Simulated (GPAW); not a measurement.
# A Cu chain with a Sn atom bridging one bond: transmission at several levels

Aim: T(E), conductance and thermopower of a Cu chain with a Sn atom bridging one bond, and what cheaper settings cost in accuracy.

Calculated with GPAW 26.7.0; GPAW LCAO, PAW setups; Landauer transmission from Green's functions with principal layers (ASE), zero bias.

**1. The structure**

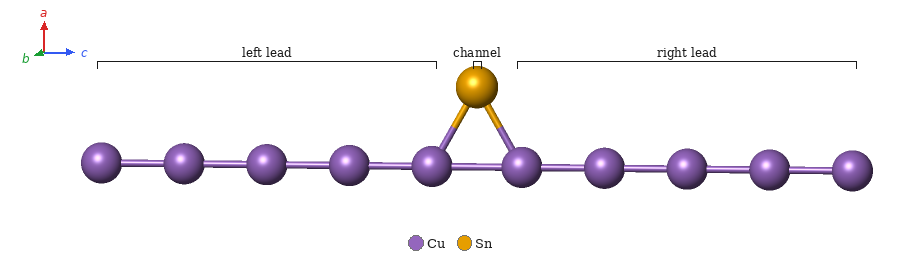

The cell as given, from the side, with the c axis across the page (copper purple, tin orange).

The cell holds 11 atoms: 10 Cu and 1 Sn. Cell: a = 9.000 Å, b = 9.000 Å, c = 23.200 Å, α = 90.0°, β = 90.0°, γ = 90.0°. Regions: left lead, 5 atoms (5 Cu); channel, 1 atom (1 Sn); right lead, 5 atoms (5 Cu). Vacuum lies along a and b. The structure is stacked along c, and the current runs across the ab planes.

**2. GPAW, dzp**

Localised orbitals split the wire into layers that couple to their neighbours alone, which is what the Green's function method needs; double zeta with polarisation is the usual level for numbers.

run.py

```python
import json
import numpy as np
from ase import Atoms
from ase.transport.calculators import TransportCalculator
from gpaw import GPAW, FermiDirac
from gpaw.lcao.tools import get_lcao_hamiltonian
from scipy.linalg import eigh

# The junction with lead layers at both ends, along the third cell vector
device = Atoms(
    ['Cu', 'Cu', 'Cu', 'Cu', 'Cu', 'Sn', 'Cu', 'Cu', 'Cu', 'Cu', 'Cu'],
    positions=[
        [4.50000, 4.50000, 1.15000],
        [4.50000, 4.50000, 3.45000],
        [4.50000, 4.50000, 5.75000],
        [4.50000, 4.50000, 8.05000],
        [4.50000, 4.50000, 10.35000],
        [6.68767, 4.50000, 11.60000],
        [4.50000, 4.50000, 12.85000],
        [4.50000, 4.50000, 15.15000],
        [4.50000, 4.50000, 17.45000],
        [4.50000, 4.50000, 19.75000],
        [4.50000, 4.50000, 22.05000]],
    cell=[[9.0, 0.0, 0.0], [0.0, 9.0, 0.0], [0.0, 0.0, 23.2]],
    pbc=True)

# One principal layer of the lead: the first 3 atoms of the device
lead = Atoms(
    ['Cu', 'Cu', 'Cu'],
    positions=[
        [4.50000, 4.50000, 1.15000],
        [4.50000, 4.50000, 3.45000],
        [4.50000, 4.50000, 5.75000]],
    cell=[[9.0, 0.0, 0.0], [0.0, 9.0, 0.0], [0.0, 0.0, 6.9]],
    pbc=True)

settings = dict(mode='lcao', basis='dzp', xc='PBE', h=0.2,
                occupations=FermiDirac(0.1), maxiter=250,
                mixer=dict(beta=0.1, nmaxold=8, weight=100.0),
                convergence=dict(density=0.0001))
energies = np.arange(-2, 2 + 1e-9, 0.05)
eta = 0.0001
n1, n2 = 1, 1
# k and -k transmit alike, so half of the mesh across the current serves
mesh = [(i, j) for i in range(n1) for j in range(n2) if (i, j) <= (-i % n1, -j % n2)]
weights = np.array([1 if (i, j) == (-i % n1, -j % n2) else 2 for i, j in mesh]) / (n1 * n2)

# [... helper functions left out ...]
fermi_lead = ground_state(lead, (1, 1, 16), 'lead.txt')
fermi_device = ground_state(device, (1, 1, 4), 'device.txt')
# [... loop over the mesh left out, but for ...]
        # Shift the lead onto the potential of the device's first layer
        shift = ((H[:, 0, 0] - H0[:, 0, 0]) / S0[0, 0]).real.mean()
# [...]
kT = 8.617333e-5 * 300
bias = [0.1, 0.2, 0.5, 1.0, 1.5, 2.0]
# [... integrals and printing left out ...]
```

The run is started by

```
$ OMP_NUM_THREADS=1 OPENBLAS_NUM_THREADS=1 python run.py
```

What it wrote:

```text
basis functions: device 173, principal layer 45
Fermi level: lead -3.6828 eV, device -3.2424 eV; lead shifted by -0.0193 eV
largest coupling past the next layer 4.59e-05 eV, largest misfit of the first layer 0.066 eV
  E-E_F (eV)   T (one spin)  [channel counts left out]
    -2.000    9.1784e-01
    -1.950    9.5323e-01
    -1.900    9.4747e-01
    -1.850    1.9319e-01
    -1.800    3.0883e-02
    -1.750    6.7568e-01
    -1.700    9.9001e-01
    -1.650    1.0410e+00
    -1.600    1.0709e+00
    -1.550    1.0940e+00
    -1.500    1.1099e+00
    -1.450    1.1211e+00
    -1.400    1.1304e+00
    -1.350    1.1388e+00
    -1.300    1.1433e+00
    -1.250    1.1400e+00
[...]
1.650    1.9405e-01
     1.700    2.4184e-01
     1.750    2.9968e-01
     1.800    3.6525e-01
     1.850    4.3520e-01
     1.900    5.0578e-01
     1.950    5.7358e-01
     2.000    6.3606e-01
conductance at 300 K: 0.93977 G0 a cell; thermopower 0.7011 uV/K
current from the zero-bias T(E) at 0.1 V: 7.2822 uA
current from the zero-bias T(E) at 0.2 V: 14.572 uA
current from the zero-bias T(E) at 0.5 V: 36.692 uA
current from the zero-bias T(E) at 1.0 V: 73.544 uA
current from the zero-bias T(E) at 1.5 V: 108.94 uA
current from the zero-bias T(E) at 2.0 V: 140.92 uA
```

Wall time 69 s (1 thread of AMD EPYC 7R43, shared host); peak memory 0.81 GiB.

This step gave:

```
conductance                                    : 0.9398 G₀
largest coupling past the next principal layer : 4.59e-5 eV
largest misfit of the first principal layer    : 0.06598 eV
shift that aligns the lead                     : -0.01935 eV
basis functions of the junction                : 173
basis functions of a principal layer           : 45
transmission at the Fermi level (one spin)     : 0.9395
```

One spin. Table of transmission, zone mean by energy, zero at the Fermi level:

```tsv
energy (eV)	transmission, zone mean
-2.000	0.918
-1.950	0.953
-1.800	0.0309
-1.600	1.07
-1.400	1.13
-1.200	1.15
-1.000	1.09
-0.800	1.01
-0.600	1.02
-0.400	1.01
-0.200	0.999
0.000	0.940
0.200	0.923
0.400	0.893
0.600	0.829
0.800	0.699
1.000	0.465
1.200	0.217
1.400	0.111
1.600	0.157
1.800	0.365
2.000	0.636
```

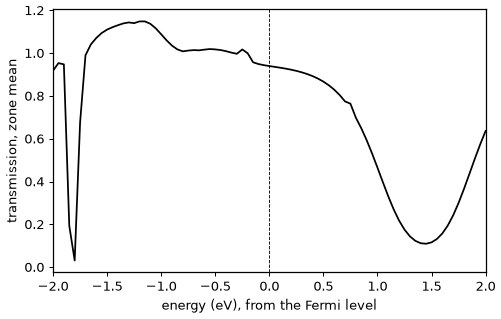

Transmission, zone mean, plotted against energy.

Not self-consistent under bias; the bias window is split evenly. The current through one cell, from the zero-bias transmission by bias:

```tsv
bias (V)	current through one cell, from the zero-bias transmission (μA)
0.100	7.28
0.200	14.6
0.500	36.7
1.000	73.5
1.500	109
2.000	141
```

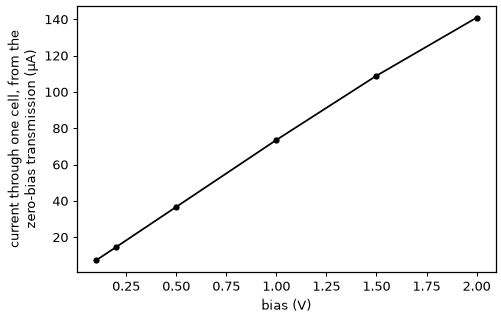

Current through one cell, from the zero-bias transmission against bias.

The transmission of the three most open eigenchannels by energy, zero at the Fermi level:

```tsv
energy (eV)	channel 1	channel 2	channel 3
-2.000	0.918	0	0
-1.800	0.0309	8.6e-11	0
-1.600	0.997	0.0424	0.0319
-1.400	0.977	0.0791	0.0747
-1.200	0.936	0.107	0.104
-1.000	0.908	0.0938	0.0803
-0.800	0.889	0.0642	0.0503
-0.600	0.924	0.0538	0.0351
-0.400	0.943	0.0441	0.0206
-0.200	0.947	0.0409	0.0111
0.000	0.940	0	0
0.200	0.923	1.3e-12	0
0.400	0.893	0	0
0.600	0.829	0	0
0.800	0.699	0	0
1.000	0.465	0	0
1.200	0.217	0	0
1.400	0.111	0	0
1.600	0.157	0	0
1.800	0.365	0	0
2.000	0.636	0	0
```

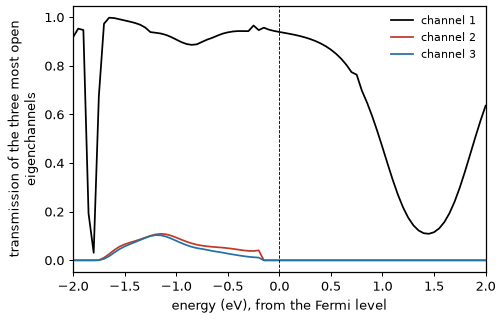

Transmission of the three most open eigenchannels, plotted against energy.

Couplings past the next layer reach 4.6e-5 eV, small enough to drop; the matrix elements of the cell's first layer differ from the bulk lead's by up to 0.066 eV. That layer keeps its own values in the calculation, and only beyond it is the lead taken as perfect. The Fermi levels of lead and junction count from different zeros of potential, one for each periodic cell; with both set to zero, the small remaining shift is what aligns them. By hand: G = 0.9398 × 77.48 μS = 72.8 μS, a resistance of 13.7 kΩ; at 0.1 V a linear junction would pass 7.28 μA, and the integral over the bias window gives 7.28 μA.

**3. Single-zeta polarised basis**

The second zeta is dropped, the polarisation orbitals stay.

Edit run.py of step 2 so:

```diff
@@ -36,3 +36,3 @@
 
-settings = dict(mode='lcao', basis='dzp', xc='PBE', h=0.2,
+settings = dict(mode='lcao', basis='szp(dzp)', xc='PBE', h=0.2,
                 occupations=FermiDirac(0.1), maxiter=250,
```

What it wrote:

```text
basis functions: device 104, principal layer 27
Fermi level: lead -3.7203 eV, device -3.2589 eV; lead shifted by -0.0229 eV
largest coupling past the next layer 4.61e-05 eV, largest misfit of the first layer 0.062 eV
  E-E_F (eV)   T (one spin)  [channel counts left out]
    -2.000    9.5085e-01
    -1.950    9.8329e-01
    -1.900    1.5654e-02
    -1.850    2.7787e-03
    -1.800    7.0202e-01
    -1.750    9.8569e-01
    -1.700    1.0064e+00
    -1.650    1.0131e+00
    -1.600    1.0221e+00
    -1.550    1.0291e+00
    -1.500    1.0321e+00
    -1.450    1.0326e+00
    -1.400    1.0324e+00
    -1.350    1.0318e+00
    -1.300    1.0281e+00
    -1.250    1.0338e+00
[...]
1.650    4.9105e-02
     1.700    5.9600e-02
     1.750    7.4870e-02
     1.800    9.5503e-02
     1.850    1.2192e-01
     1.900    1.5423e-01
     1.950    1.9213e-01
     2.000    2.3489e-01
conductance at 300 K: 0.93255 G0 a cell; thermopower 1.111 uV/K
current from the zero-bias T(E) at 0.1 V: 7.2304 uA
current from the zero-bias T(E) at 0.2 V: 14.506 uA
current from the zero-bias T(E) at 0.5 V: 36.94 uA
current from the zero-bias T(E) at 1.0 V: 74.143 uA
current from the zero-bias T(E) at 1.5 V: 109.35 uA
current from the zero-bias T(E) at 2.0 V: 140.09 uA
```

Elapsed: 68 s, on 1 thread; peak memory 0.79 GiB.

Numbers from this step:

```
conductance                                    : 0.9325 G₀
largest coupling past the next principal layer : 4.61e-5 eV
largest misfit of the first principal layer    : 0.06174 eV
shift that aligns the lead                     : -0.02287 eV
basis functions of the junction                : 104
basis functions of a principal layer           : 27
transmission at the Fermi level (one spin)     : 0.9315
```

One spin. Transmission, zone mean against energy, zero at the Fermi level:

```tsv
energy (eV)	transmission, zone mean
-2.000	0.951
-1.950	0.983
-1.800	0.702
-1.600	1.02
-1.400	1.03
-1.200	1.05
-1.100	1.06
-1.000	1.04
-0.800	1.01
-0.600	1.04
-0.400	1.04
-0.200	1.03
0.000	0.932
0.200	0.914
0.400	0.879
0.600	0.807
0.800	0.661
1.000	0.415
1.200	0.170
1.400	0.0567
1.600	0.0428
1.800	0.0955
2.000	0.235
```

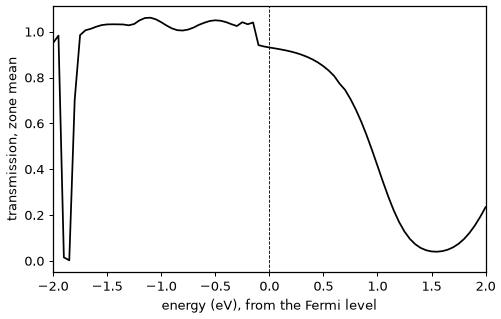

Transmission, zone mean against energy.

Not self-consistent under bias; the bias window is split evenly. The current through one cell, from the zero-bias transmission by bias:

```tsv
bias (V)	current through one cell, from the zero-bias transmission (μA)
0.100	7.23
0.200	14.5
0.500	36.9
1.000	74.1
1.500	109
2.000	140
```

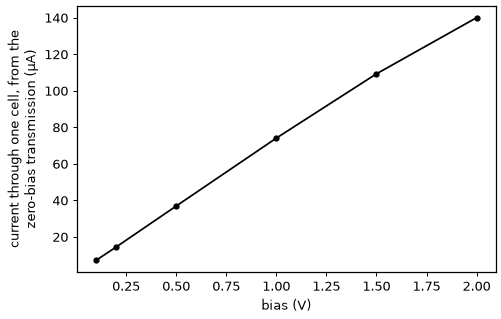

Current through one cell, from the zero-bias transmission, plotted against bias.

Table of transmission of the three most open eigenchannels by energy, zero at the Fermi level:

```tsv
energy (eV)	channel 1	channel 2	channel 3
-2.0000	0.951	0	0
-1.7500	0.985	6.3e-4	2.7e-4
-1.5000	0.969	0.0359	0.0269
-1.2500	0.928	0.0561	0.0498
-1.0000	0.909	0.0705	0.0579
-0.7500	0.900	0.0610	0.0436
-0.5000	0.937	0.0720	0.0379
-0.2500	0.948	0.0693	0.0228
0.0000	0.932	4.5e-12	0
0.2500	0.907	0	0
0.5000	0.850	0	0
0.7500	0.707	0	0
1.0000	0.415	0	0
1.2500	0.128	0	0
1.5000	0.0415	0	0
1.7500	0.0749	0	0
2.0000	0.235	0	0
```

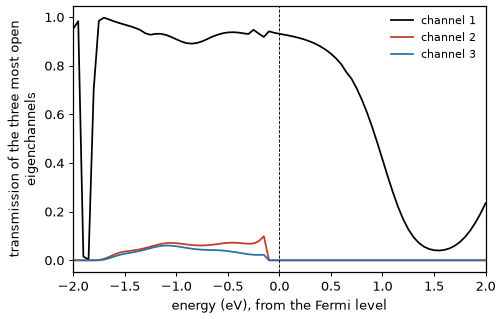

Transmission of the three most open eigenchannels against energy.

The conductance, 0.933 G₀, lies 0.8 % below that of the dzp run.

**4. GPAW, sz: basis = "sz(dzp)"**

One function for each valence shell of the setup, as for a first survey of a large system.

Edit run.py of step 3 so:

```diff
@@ -36,3 +36,3 @@
 
-settings = dict(mode='lcao', basis='szp(dzp)', xc='PBE', h=0.2,
+settings = dict(mode='lcao', basis='sz(dzp)', xc='PBE', h=0.2,
                 occupations=FermiDirac(0.1), maxiter=250,
```

What it wrote:

```text
basis functions: device 69, principal layer 18
Fermi level: lead -3.5183 eV, device -3.0291 eV; lead shifted by -0.0324 eV
largest coupling past the next layer 4.64e-05 eV, largest misfit of the first layer 0.057 eV
  E-E_F (eV)   T (one spin)  [channel counts left out]
    -2.000    4.6591e-01
    -1.950    9.7040e-01
    -1.900    9.2637e-01
[...]
1.950    7.3192e-02
     2.000    1.0273e-01
conductance at 300 K: 0.86571 G0 a cell; thermopower 1.991 uV/K
current from the zero-bias T(E) at 0.1 V: 6.7111 uA
current from the zero-bias T(E) at 0.2 V: 13.457 uA
current from the zero-bias T(E) at 0.5 V: 33.849 uA
current from the zero-bias T(E) at 1.0 V: 66.348 uA
current from the zero-bias T(E) at 1.5 V: 95.819 uA
current from the zero-bias T(E) at 2.0 V: 119.92 uA
```

Elapsed: 49 s, on 1 thread; peak memory 0.75 GiB.

This step gave:

```
conductance                                    : 0.8657 G₀
largest coupling past the next principal layer : 4.64e-5 eV
largest misfit of the first principal layer    : 0.05701 eV
shift that aligns the lead                     : -0.03238 eV
basis functions of the junction                : 69
basis functions of a principal layer           : 18
transmission at the Fermi level (one spin)     : 0.8652
```

The conductance, 0.866 G₀, lies 7.9 % below that of the dzp run.

**5. LDA in the dzp basis: xc = "LDA"**

Back in the dzp basis, the functional changes from PBE to LDA, to set the spread between functionals beside that between bases.

Edit run.py of step 4 so:

```diff
@@ -36,3 +36,3 @@
 
-settings = dict(mode='lcao', basis='sz(dzp)', xc='PBE', h=0.2,
+settings = dict(mode='lcao', basis='dzp', xc='LDA', h=0.2,
                 occupations=FermiDirac(0.1), maxiter=250,
```

What it wrote:

```text
basis functions: device 173, principal layer 45
Fermi level: lead -4.0532 eV, device -3.5966 eV; lead shifted by -0.0206 eV
largest coupling past the next layer 3.59e-05 eV, largest misfit of the first layer 0.068 eV
  E-E_F (eV)   T (one spin)  [channel counts left out]
    -2.000    9.1037e-01
    -1.950    9.4707e-01
    -1.900    9.5144e-01
[...]
1.950    5.2165e-01
     2.000    5.8638e-01
conductance at 300 K: 0.93895 G0 a cell; thermopower 0.7129 uV/K
current from the zero-bias T(E) at 0.1 V: 7.276 uA
current from the zero-bias T(E) at 0.2 V: 14.56 uA
current from the zero-bias T(E) at 0.5 V: 36.694 uA
current from the zero-bias T(E) at 1.0 V: 73.56 uA
current from the zero-bias T(E) at 1.5 V: 108.87 uA
current from the zero-bias T(E) at 2.0 V: 140.7 uA
```

Wall time 55 s (1 thread); peak memory 0.8 GiB.

This step gave:

```yaml
conductance: 0.9390 G₀
largest_coupling_past_the_next_principal_layer: 3.59e-5 eV
largest_misfit_of_the_first_principal_layer: 0.06800 eV
shift_that_aligns_the_lead: -0.02061 eV
basis_functions_of_the_junction: 173
basis_functions_of_a_principal_layer: 45
transmission_at_the_fermi_level_one_spin: 0.9386
```

The conductance equals that of the dzp run to 0.2 %.

**6. Cost and result by level**

Times are for 1 thread of AMD EPYC 7R43, shared host. The series side by side:

```tsv
no.	run	conductance (G₀)	time	memory (GiB)
1	dzp	0.9398	69 s	0.81
2	szp	0.9325	68 s	0.79
3	sz	0.8657	49 s	0.75
4	dzp LDA	0.9390	55 s	0.8
```

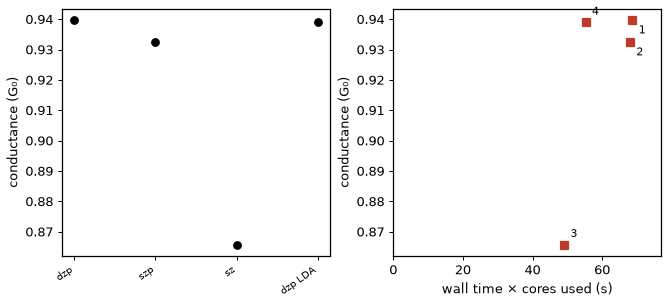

The series as plots; the last panel sets the first result against cost, with the runs numbered as in the table.

**7. Comparison**

The curves are compared point by point over the common energies.

This step: comparison of transmission and cost over codes and levels (GPAW 26.7.0).

Ladder, by row:

```tsv
step	code	T at the Fermi level (sum over the listed spins)	conductance (G0)	r.m.s. T(E) from the first	wall time (s)	peak memory (GiB)	threads
dzp	GPAW	0.9395	0.9398	0	68.71	0.81	1
szp	GPAW	0.9315	0.9325	0.1699	68.03	0.79	1
sz	GPAW	0.8652	0.8657	0.2395	49.09	0.75	1
dzp-LDA	GPAW	0.9386	0.939	0.01784	55.28	0.8	1
```

Table of transmission, zone mean, sum over the listed spins by energy, zero at the Fermi level:

```tsv
energy (eV)	dzp	szp	sz	dzp-LDA
-2.000	0.918	0.951	0.466	0.910
-1.900	0.947	0.0157	0.926	0.951
-1.500	1.11	1.03	0.920	1.12
-1.300	1.14	1.03	0.936	1.15
-1.200	1.15	1.05	0.950	1.14
-1.100	1.14	1.06	0.947	1.13
-1.000	1.09	1.04	0.936	1.08
-0.500	1.02	1.05	0.946	1.02
-0.150	0.957	1.04	0.995	0.957
0.000	0.940	0.932	0.865	0.939
0.500	0.867	0.850	0.689	0.868
1.000	0.465	0.415	0.168	0.469
1.500	0.116	0.0415	2.7e-7	0.101
2.000	0.636	0.235	0.103	0.586
```

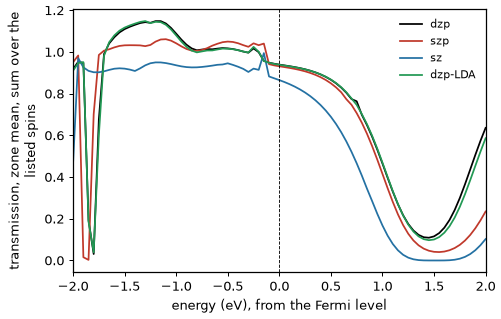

Transmission, zone mean, sum over the listed spins, plotted against energy.

(Continued in part 2 of 2.)

[Logs are printed without paths, hosts, clocks, repeated set-up lines and the standing remarks that a program may print on its own settings, such as how far it seeks lower states.]

[Hosts, paths, dates, database ids (printed as entryN), source tags and the programs' standing remarks are cut or masked in the printed files.]
